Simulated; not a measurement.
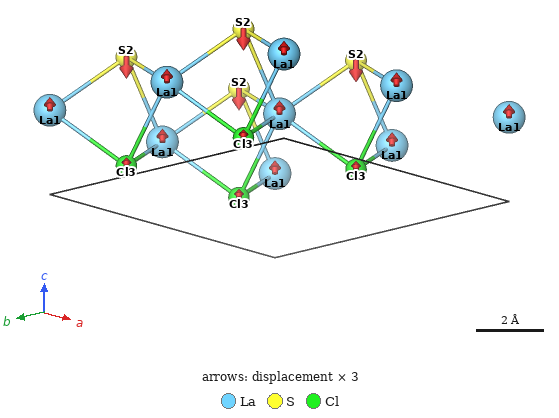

A relaxation of a slab of composition LaSCl (coarse preliminary run). The starting structure is drawn; red arrows show the displacements (the part carried along by the change of the cell is left out), 3 times their true length.

A ball-and-stick model of the 2 × 2 repeat of the cell, outlined in the plane, without the vacuum, seen from a free direction.

Theory: DFT PBE+D3(BJ), scalar-relativistic, plane waves, PAW. (plane-wave cutoff 420 eV; k-point mesh 6 × 6 × 1; occupations gaussian; smearing width 0.1 eV; no spin polarisation; cell and atoms relaxed; force threshold 0.05 eV/Å; at most 80 steps)

Which element moves most?

Sulfur: up to 0.25 Å, against 0.15 Å for lanthanum.

Describe the change and its energy.

The largest move relative to the cell and the layer's centre is that of S2, 0.25 Å along the normal (−c). Largest moves by element: S 0.25 Å, La 0.15 Å, Cl 0.10 Å. In the plane the drawn cell goes a 7.962 → 8.191 Å (+2.9 %), b 7.962 → 8.191 Å (+2.9 %). Near-neighbour distances that change, for instance: La1–S2 2.938 → 2.765 Å, La1–Cl3 2.938 → 3.024 Å. Among the angles between lasting bonds that change: La1–S2–La1 85.3° → 95.6°, S2–La1–S2 85.3° → 95.6°, S2–La1–Cl3 77.1° → 69.8°. After 5 accepted moves (6 points after the start) the energy has fallen by 0.510 eV per cell of the calculation. Largest force component: 2.7 eV/Å at the start, 0.0015 eV/Å at the end. The SCF was repeated once at an unchanged geometry on a basis and grid sized afresh for the cell, which shifted the energy by 0.1 meV per cell of the calculation at most.

Time and hardware: the PBE+D3(BJ) cell relaxation behind this (3 atoms in its input) took 27 s of wall time on 2 threads of Arm Neoverse V1, with a peak memory of 0.57 GiB. Launch command: `dft run input.yaml --threads 2 --pin off --max-ram 5632MiB --backend cpu --events-out ev --progress --plain --runs-dir out`. The host was shared, so the time is rough. The program was a development build.
